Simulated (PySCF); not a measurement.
```yaml
atoms:
  - { symbol: C, position_ang: [3.5950, -1.2181, 0.1035] }
  - { symbol: C, position_ang: [2.2945, -1.1867, 0.3246] }
  - { symbol: C, position_ang: [1.2776, -0.7541, -0.6857] }
  - { symbol: N, position_ang: [0.3590, 0.2201, -0.1330] }
  - { symbol: C, position_ang: [-0.9716, -0.0094, -0.0237] }
  - { symbol: O, position_ang: [-1.4931, -1.0253, -0.4289] }
  - { symbol: C, position_ang: [-1.7359, 1.1135, 0.6626] }
  - { symbol: C, position_ang: [-3.1751, 1.1795, 0.1665] }
  - { symbol: H, position_ang: [4.2944, -1.5472, 0.8526] }
  - { symbol: H, position_ang: [4.0136, -0.9286, -0.8468] }
  - { symbol: H, position_ang: [1.8867, -1.4826, 1.2820] }
  - { symbol: H, position_ang: [1.7701, -0.3441, -1.5744] }
  - { symbol: H, position_ang: [0.6575, -1.6069, -0.9838] }
  - { symbol: H, position_ang: [0.7576, 1.0638, 0.2462] }
  - { symbol: H, position_ang: [-1.7268, 0.8991, 1.7351] }
  - { symbol: H, position_ang: [-1.2276, 2.0664, 0.5037] }
  - { symbol: H, position_ang: [-3.7489, 1.8989, 0.7455] }
  - { symbol: H, position_ang: [-3.2012, 1.4714, -0.8807] }
  - { symbol: H, position_ang: [-3.6356, 0.1994, 0.2570] }
```

Geometry: GFN2-xTB.

The calculation used PBE0/pcSseg-1, SCF density, gas phase, non-relativistic in PySCF.

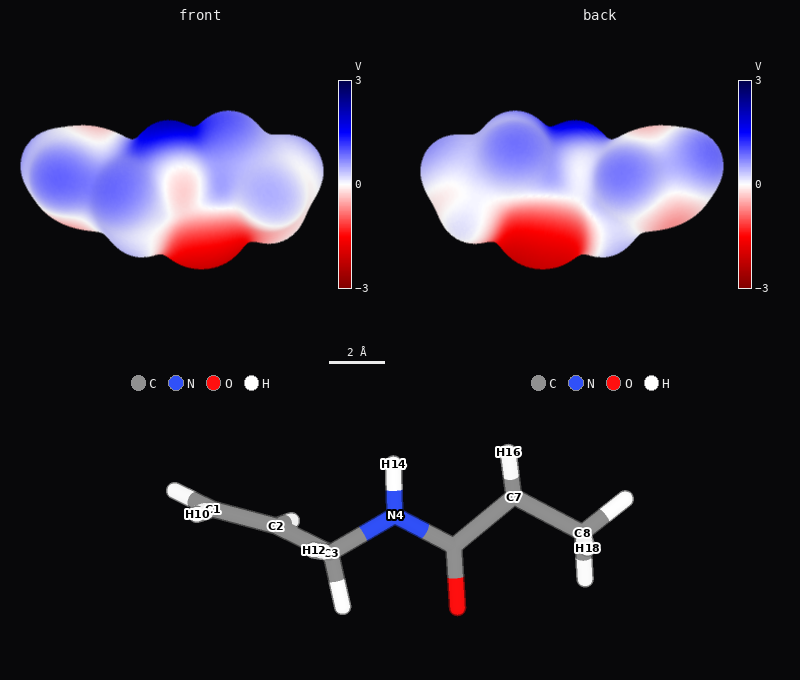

C6H11NO. The molecular electrostatic potential painted on the density surface at 0.002 e/bohr³, seen from the front and from behind; red is negative and blue positive. The bare structure is drawn below in the same view.

Question: Which sites attract a positive test charge, and which a negative one?

Answer: A positive charge is drawn to the negative regions and a negative charge to the positive ones. The most negative region (about −2.0 V) lies over O6, the most positive (about +2.1 V) over H14. O6 is a likely acceptor of a hydrogen bond.

Time and hardware: the PBE0/pcSseg-1 NMR shielding run behind this (19 atoms in its input) took 36 s of wall time on one thread of Arm Neoverse V1, with a peak memory of 0.84 GiB. The host was shared, so the time is rough.
